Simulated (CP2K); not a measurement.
# CHFGaN (SMILES N#[C][GaH][F]) at GFN2-xTB

What is the vertical ionisation energy of CHFGaN at GFN2-xTB? 

The calculation is run with CP2K 2026.2.

3 further runs of the same task are left out: 3 that didn't finish.

## Step 1: The structure to begin with

The species is CHFGaN (5 atoms), meant as a singlet with charge 0. As SMILES, `N#[C][GaH][F]`. The shape is that of a PBE0-D4/def2-TZVP optimisation.

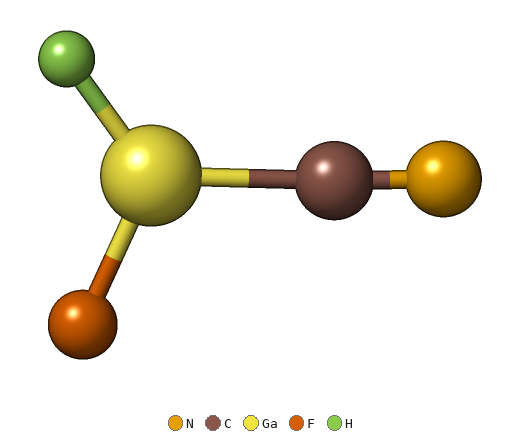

Viewed from a chosen angle; nitrogen amber, carbon brown, gallium yellow, fluorine orange, hydrogen green.

## Step 2: The energy at GFN2-xTB

The input, gas.inp:

```
&FORCE_EVAL
  METHOD Quickstep
  &DFT
    &QS
      METHOD XTB
      EPS_DEFAULT 1.0E-10
      &XTB
        GFN_TYPE TBLITE
        &TBLITE
          METHOD GFN2
        &END TBLITE
        CHECK_ATOMIC_CHARGES F
      &END XTB
    &END QS
    &POISSON
      PERIODIC NONE
      POISSON_SOLVER ANALYTIC
    &END POISSON
    &SCF
      SCF_GUESS ATOMIC
      EPS_SCF 1.0E-07
      MAX_SCF 150
      ADDED_MOS 8
      &DIAGONALIZATION
        ALGORITHM STANDARD
      &END DIAGONALIZATION
      &MIXING
        METHOD DIRECT_P_MIXING
        ALPHA 0.4
      &END MIXING
      &SMEAR ON
        METHOD FERMI_DIRAC
        ELECTRONIC_TEMPERATURE [K] 300
      &END SMEAR
    &END SCF
    &PRINT
      &MOMENTS
        PERIODIC F
        REFERENCE COM
        MAX_MOMENT 1
      &END MOMENTS
      &MO ON
        ENERGIES T
        OCCUPATION_NUMBERS T
        NDIGITS 6
        &EACH
          QS_SCF 0
        &END EACH
        ADD_LAST NUMERIC
      &END MO
      &HIRSHFELD OFF
      &END HIRSHFELD
    &END PRINT
  &END DFT
  &SUBSYS
    &CELL
      ABC 14.9 15.6 14.4
      PERIODIC NONE
    &END CELL
    &COORD
      UNIT bohr
      N      2.2941275    -3.1316541     2.3923933
      C      1.2113144    -1.6340462     1.2402273
      Ga    -0.4907619     0.9807679    -0.6529004
      F     -3.2592106    -0.1011003    -2.0647148
      H      0.3386389     3.7467600    -0.9932401
    &END COORD
    &TOPOLOGY
      &CENTER_COORDINATES
      &END CENTER_COORDINATES
    &END TOPOLOGY
  &END SUBSYS
&END FORCE_EVAL

&GLOBAL
  PROJECT gas
  RUN_TYPE ENERGY
  PRINT_LEVEL MEDIUM
&END GLOBAL
```

Started as:

```sh
$ OMP_NUM_THREADS=1 cp2k.psmp -i gas.inp -o gas.out
```

The program printed, shortened:

```text
CP2K| version string:                                       CP2K version 2026.2
[...]
 GLOBAL| Method name                                                        CP2K
[...]
 GLOBAL| Run type                                                         ENERGY
[...]
                             - Atoms:                                          5
[...]
                             - Spherical basis functions:                     22
[...]
 Number of electrons:                                                         20
[...]
  *** SCF run converged in    18 steps ***
[...]
  Fermi energy:                                                -0.31994565489871
[...]
 TB_DIPOLE| Moment [Debye]          1.22730081       1.80679205       0.21118279
 TB_DIPOLE| Derivative [a.u.]       0.00000000       0.00000000       0.00000000
[...]
 ENERGY| Total FORCE_EVAL ( QS ) energy [hartree]            -11.494850524710909
[...]
```

It took 1.3 s on 1 thread of Intel Xeon at 2.70GHz, shared host; peak memory 0.19 GiB.

## Step 3: The doublet cation at the same level

The input, mol.inp:

```
&GLOBAL
   PROJECT mol
   RUN_TYPE ENERGY
   PRINT_LEVEL MEDIUM
&END GLOBAL
&FORCE_EVAL
   METHOD Quickstep
   &DFT
      CHARGE 1
      MULTIPLICITY 2
      SPIN_POLARIZED T
      &QS
         METHOD XTB
         EPS_DEFAULT 1.0E-10
         &XTB
            GFN_TYPE TBLITE
            &TBLITE
               METHOD GFN2
            &END TBLITE
            CHECK_ATOMIC_CHARGES F
         &END XTB
      &END QS
      &POISSON
         PERIODIC NONE
         POISSON_SOLVER ANALYTIC
      &END POISSON
      &SCF
         SCF_GUESS ATOMIC
         EPS_SCF 1.0E-07
         MAX_SCF 150
         ADDED_MOS 8
         &DIAGONALIZATION
            ALGORITHM STANDARD
         &END DIAGONALIZATION
         &MIXING
            METHOD DIRECT_P_MIXING
            ALPHA 0.4
         &END MIXING
         &SMEAR ON
            METHOD FERMI_DIRAC
            ELECTRONIC_TEMPERATURE [K] 300
            FIXED_MAGNETIC_MOMENT 1.0
         &END SMEAR
      &END SCF
      &PRINT
         &MOMENTS
            PERIODIC F
            REFERENCE COM
            MAX_MOMENT 1
         &END MOMENTS
         &MO ON
            ENERGIES T
            OCCUPATION_NUMBERS T
            NDIGITS 6
            &EACH
               QS_SCF 0
            &END EACH
            ADD_LAST NUMERIC
         &END MO
         &HIRSHFELD OFF
         &END HIRSHFELD
      &END PRINT
   &END DFT
   &SUBSYS
      &CELL
         ABC [angstrom] 14.9 15.6 14.4
         PERIODIC NONE
      &END CELL
      &COORD
         UNIT bohr
         N      2.2941275    -3.1316541     2.3923933
         C      1.2113144    -1.6340462     1.2402273
         Ga    -0.4907619     0.9807679    -0.6529004
         F     -3.2592106    -0.1011003    -2.0647148
         H      0.3386389     3.7467600    -0.9932401
      &END COORD
      &TOPOLOGY
         &CENTER_COORDINATES
         &END CENTER_COORDINATES
      &END TOPOLOGY
   &END SUBSYS
&END FORCE_EVAL
```

Started as:

```sh
$ OMP_NUM_THREADS=1 cp2k.psmp mol.inp > mol.out
```

The program printed, shortened:

```text
CP2K| version string:                                       CP2K version 2026.2
[...]
 GLOBAL| Method name                                                        CP2K
[...]
 GLOBAL| Run type                                                         ENERGY
[...]
                             - Atoms:                                          5
[...]
                             - Spherical basis functions:                     22
[...]
 Number of electrons:                                                         10
[...]
  *** SCF run converged in    27 steps ***
[...]
  Fermi energy:                                                -0.64305215590128
[...]
 TB_DIPOLE| Moment [Debye]          3.52346133       1.81772037       1.65892537
 TB_DIPOLE| Derivative [a.u.]       0.00000000       0.00000000       0.00000000
[...]
 ENERGY| Total FORCE_EVAL ( QS ) energy [hartree]            -10.920140059232669
[...]
```

Wall time 1.3 s (1 thread of Intel Xeon at 2.70GHz, shared host); peak memory 0.19 GiB.

## Step 4: Summary of results

Level: GFN2-xTB.

```
                                                 quantity         value
                             singlet CHFGaN: total energy  -11.49485 Eh
singlet CHFGaN: dipole moment (from atomic charges alone)        2.19 D
                              singlet CHFGaN: HOMO energy     -12.14 eV
                              singlet CHFGaN: LUMO energy      -7.81 eV
                            singlet CHFGaN: HOMO–LUMO gap       4.33 eV
                        singlet CHFGaN: dispersion energy  -5.56 kJ/mol
                             doublet cation: total energy  -10.92014 Eh
       doublet cation: HOMO energy (highest over α and β)     -19.34 eV
        doublet cation: LUMO energy (lowest over α and β)     -19.00 eV
                        doublet cation: dispersion energy  -4.63 kJ/mol
       vertical ionisation energy (to the doublet cation)     15.639 eV
```

What this shows: The vertical ionisation energy comes to 15.64 eV (1509 kJ/mol). xTB total energies overstate such differences by several eV unless an empirical shift is taken off; none is applied here. The dipole (singlet CHFGaN) comes from point charges on the atoms alone, without atomic dipoles, so it is partial.
